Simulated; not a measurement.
**ClGeHO (SMILES [OH][Ge][Cl]): density, localisation and related maps**

```yaml
atoms:
  - { symbol: Cl, position_ang: [2.3496, 0.0853, -0.1746] }
  - { symbol: Ge, position_ang: [0.5863, -0.8642, -1.1798] }
  - { symbol: O, position_ang: [-0.7028, -0.0093, -0.2913] }
  - { symbol: H, position_ang: [-0.3921, 0.6244, 0.3752] }
```

Geometry: B3LYP-D3(BJ)/def2-SVP.

Level of theory: isolated molecule in a Gaussian basis; Kohn-Sham density functional theory, functional PBE0.

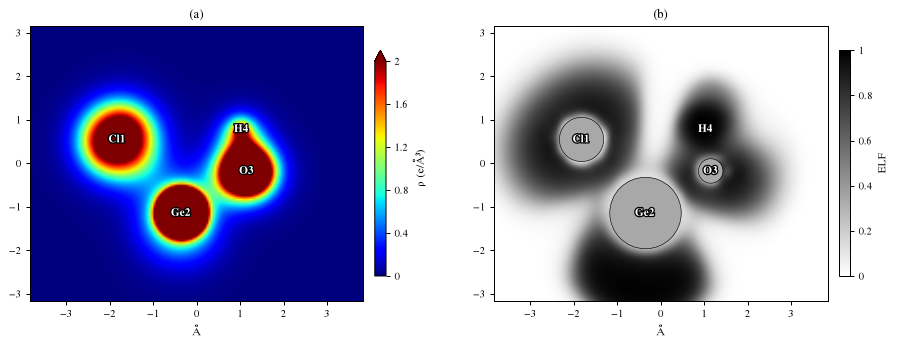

Figure 1. (a) electron density; (b) ELF on the molecular plane. Grey discs cover the atomic cores in the ELF map.

### Read the bonding off the picture.

Atoms in the plane: Cl, Ge, O and H.
Ge–O (1.78 Å): ρ at the midpoint is about 0.98 e/Å³; the ELF peaks at about 0.85 in the valence shell of O, 0.6 Å from its nucleus, and is about 0.30 at the midpoint.
Ge–Cl (2.24 Å): ρ at the midpoint is about 0.66 e/Å³, with its minimum of 0.6 e/Å³ about 1.0 Å from Ge; the ELF peaks at about 0.80 in the valence shell of Cl, 0.8 Å from its nucleus, and is about 0.65 at the midpoint.
O–H (0.97 Å): ρ at the midpoint is about 3.7 e/Å³; the ELF climbs to about 1 towards the hydrogen, as it does in any bond to H: a covalent bond by its length.
The ELF also peaks beside O3 and Cl1, away from the bonds: lone-pair regions.

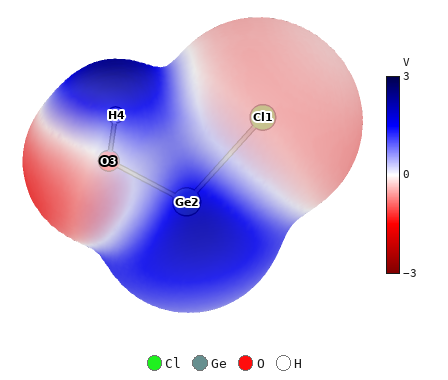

Figure 2. The molecular electrostatic potential painted on the density surface at 0.002 e/bohr³, seen at a tilt; red is negative and blue positive.

### Describe the electrostatic potential map.

The most negative region (about −1.1 V) lies over O3, the most positive (about +2.4 V) over H4. O3 is a likely acceptor of a hydrogen bond.

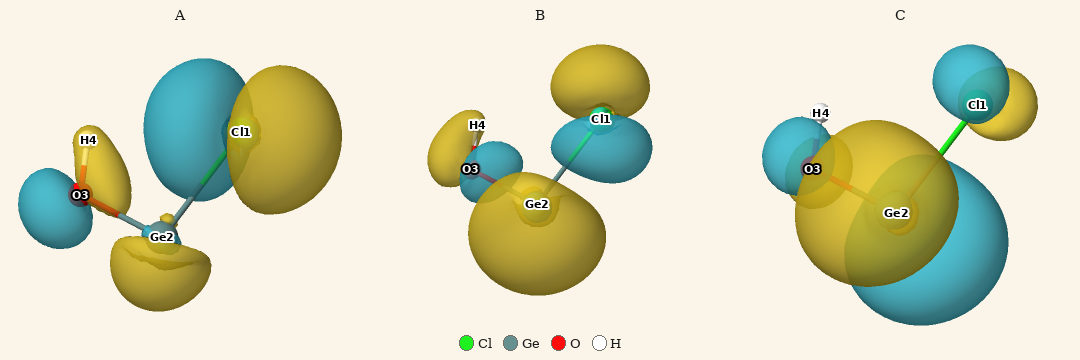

Figure 3. Three frontier orbitals at ±0.1 Å⁻³ᐟ² (yellow and cyan are the two phases), in no order.

### Which picture is the HOMO−1, the HOMO and the LUMO?

A is the HOMO−1 (−9.10 eV). Its weight (Hirshfeld) is mainly on Cl1 (about 75 %), Ge2 (about 10 %) and O3 (about 10 %); it is symmetric in the molecular plane (an in-plane orbital: σ, lone-pair or in-plane π type); largely a lone pair of Cl1. B is the HOMO (−8.21 eV). Its weight (Hirshfeld) is mainly on Ge2 (about 55 %), Cl1 (about 35 %) and O3 (about 10 %); it is symmetric in the molecular plane (an in-plane orbital: σ, lone-pair or in-plane π type). C is the LUMO (−2.50 eV). By Hirshfeld shares it lies mainly on Ge2 (about 80 %), Cl1 (about 10 %) and O3 (about 10 %); it changes sign across the molecular plane (π type).

### What is the HOMO–LUMO gap?

5.71 eV between the orbital energies.

Cost: the run behind this (4 atoms in its input) took 6 s of wall time on one thread of Arm Neoverse V2. Command: `dft run input.yaml --threads 1 --pin off --max-ram 2610MiB --events-out events.jsonl --progress --plain --runs-dir runs`. The host was shared, and the program was a development build.
